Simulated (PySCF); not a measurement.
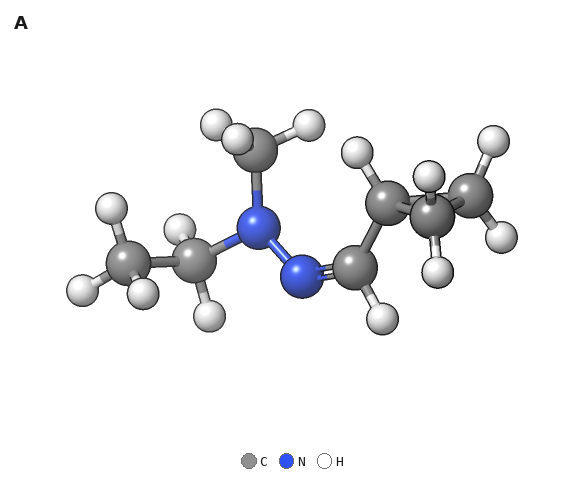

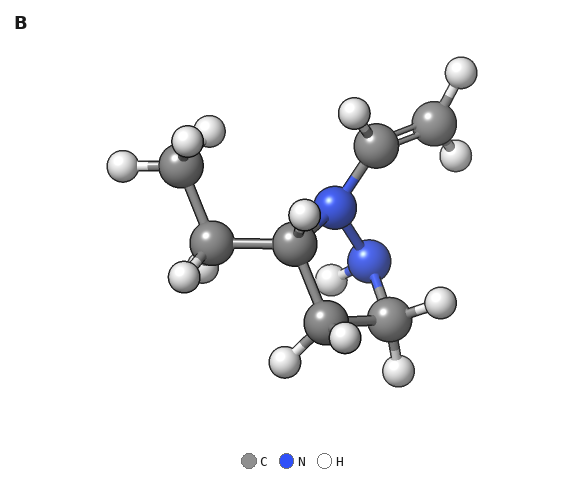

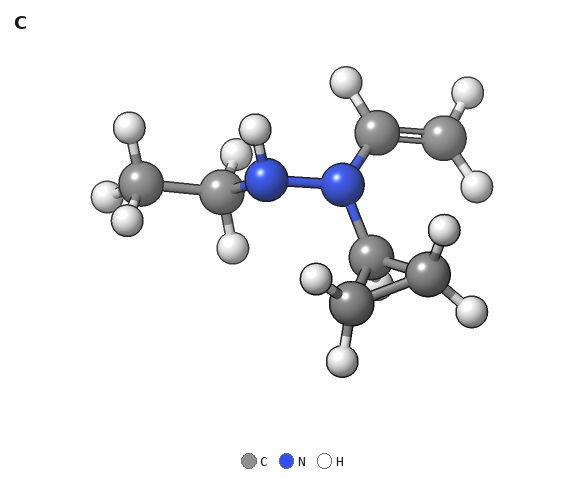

3 stationary structures of one formula. Geometries: GFN2-xTB. Electronic energies: PBE0/pcSseg-1 (PySCF 2.14.0), without zero-point energy. No frequency run is at hand to confirm each as a minimum. Each is one conformer, not always the lowest.

Question: Which structure is the most stable?

Answer: B is lowest; A lies 0.844 eV above it, C lies 1.060 eV above it. A is `CCN(C)/N=C\C1CC1`, B is `C=CN1NCC[C@@H]1CC`, C is `C=CN(NCC)C1CC1`.

Run times: 3 timed runs behind this (PBE0/pcSseg-1 NMR shielding; inputs of 23 atoms) took 68 s to 2.2 min of wall time each, on one thread (processor not recorded).
